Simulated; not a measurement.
# States layer by layer in Ga₂S₂ monolayer

The density of states of Ga₂S₂ monolayer, projected onto the atoms of each layer (PBE-D3(BJ), 18 × 18 k-points in the plane). Symbols along the top name the layers, the dashed line is the valence edge. The brightest or darkest 1 % of values share one colour.

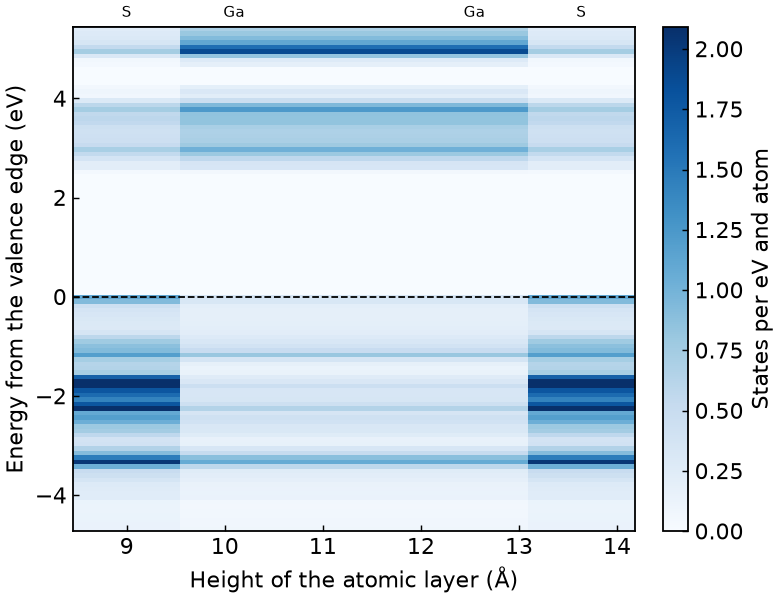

On this mesh of k-points the gap is 2.54 eV, and no layer has states in it. In the top 1 eV of the valence band the S layers at 9.0 and 13.6 Å have the most states per atom (0.56 per eV), in the lowest 1 eV of the conduction band the Ga layers at 10.1 and 12.5 Å (0.63). Only some of the empty bands were computed, so the map stops below the last of them and may lack states near its top. The sheet is a model: the run doesn't tell whether it can be made.

Cost of the run (SCF, bands and DOS, PBE-D3(BJ), GaS, 4 atoms, k-mesh 18×18×1, cutoff 420 eV): 17 s of wall time on 2 threads of Arm Neoverse V2, shared host.
